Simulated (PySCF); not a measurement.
**C3H5F: density, localisation and related maps**

```xyz
9

F     1.6430   -0.4189    0.9047
C     0.8131   -0.1087   -0.1334
C    -0.5720   -0.6610   -0.1083
C    -0.3351    0.8034    0.1395
H     1.3828   -0.0448   -1.0518
H    -1.0140   -0.9722   -1.0416
H    -0.8437   -1.2728    0.7374
H    -0.6104    1.5168   -0.6211
H    -0.4502    1.1641    1.1496
```

Geometry: GFN2-xTB.

All numbers below come from PySCF, PBE0/def2-SVPD, SCF density, gas phase.

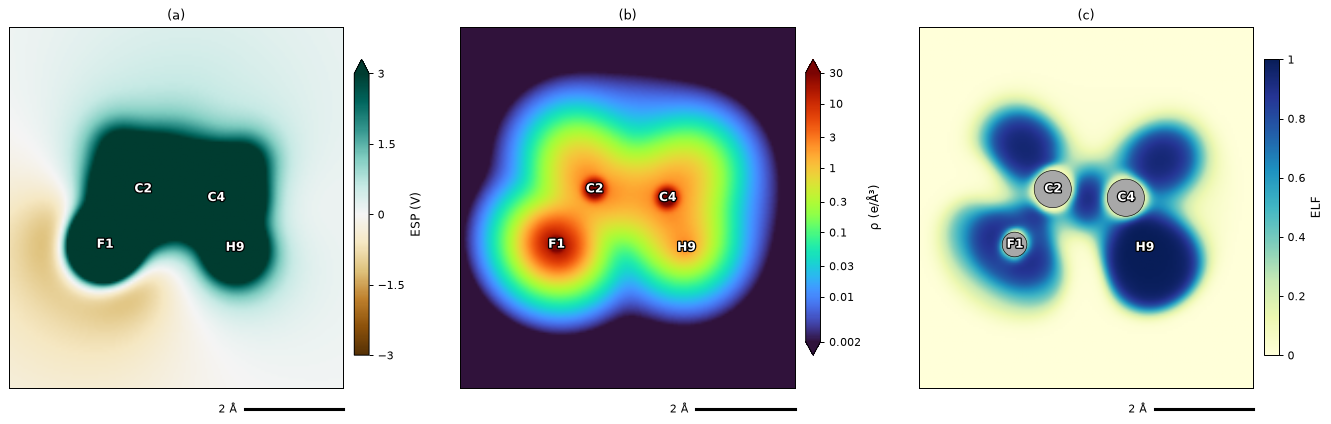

Figure 1. (a) molecular electrostatic potential; (b) electron density; (c) ELF on the plane of atoms F1, C2 and C4. Grey discs cover the atomic cores in the ELF map.

Question: What does the map show?

Answer: Atoms in the plane: F, C and H. C–F (1.36 Å): the density is about 2.2 e/Å³ at the midpoint, with its minimum of 1.6 e/Å³ about 0.5 Å from C; the ELF peaks at about 0.85 between the atoms, as expected for a polar covalent bond. C–C (1.49 Å): ρ at the midpoint is about 1.7 e/Å³; the ELF peaks at about 0.90 between the atoms; a covalent bond. C–H (1.08 Å): ρ is about 2 e/Å³ halfway; the ELF climbs to about 1 towards the hydrogen, as it does in any bond to H (an ordinary covalent bond to hydrogen). The ELF also peaks beside F1, away from the bonds: lone-pair regions. In this plane, outside the dense part of the molecule, the potential is most negative (−1.2 V) near F1.

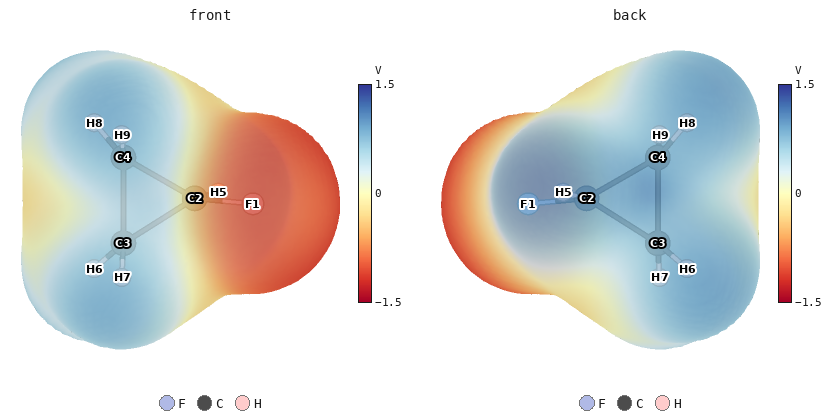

Figure 2. The electrostatic potential painted on the density surface at 0.002 e/bohr³, seen from the front and from behind; red is negative and blue positive.

Question: Describe the electrostatic potential map.

Answer: The most negative region (about −1.1 V, or −25 kcal/mol for a unit charge) lies over F1, the most positive (about +1.0 V, or +23 kcal/mol for a unit charge) over C2, C3, C4 and H5.

Question: What dipole moment does the calculation give?

Answer: Its dipole moment is 1.82 D.

Run time: the TDDFT PBE0/def2-SVPD run behind this (9 atoms in its input) took 7.3 s of wall time on one thread of Arm Neoverse V1, with a peak memory of 0.59 GiB. The host was shared with other jobs.
